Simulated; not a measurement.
# Band structure of Y2C(OH)2 MXene monolayer

Y2C(OH)2 MXene monolayer, with a = 3.565 Å in the plane. The plot shows bands computed with PBE (a plane-wave cutoff of 420 eV and 18 × 18 × 1 k-points). Zero is the top of the valence band.

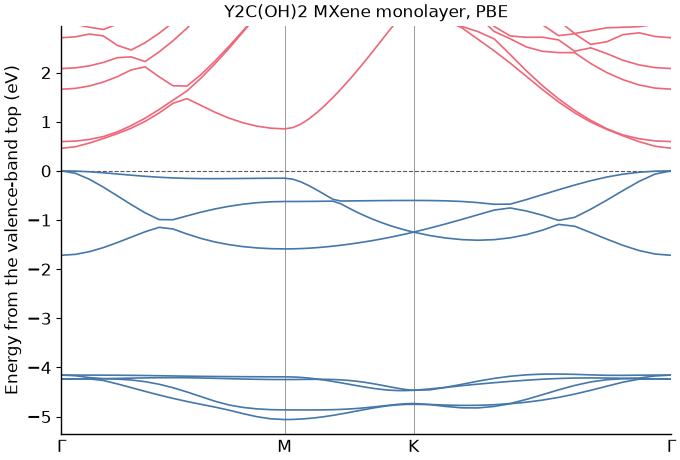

Both band edges lie at Γ on this path. The smallest gap on the path, 0.46 eV, is a vertical one to within 0.01 eV. The uppermost set of filled bands, three in number, spans 1.7 eV on these lines. A gap of 2.4 eV parts them from the next set. Gaps from PBE tend to fall short of measured ones, often by a third or more.

The run (SCF, bands and DOS, PBE-D4, Y2H2CO2, 7 atoms, k-mesh 18×18×1, cutoff 420 eV) took 32 s on 4 threads of Arm Neoverse V1, shared host.
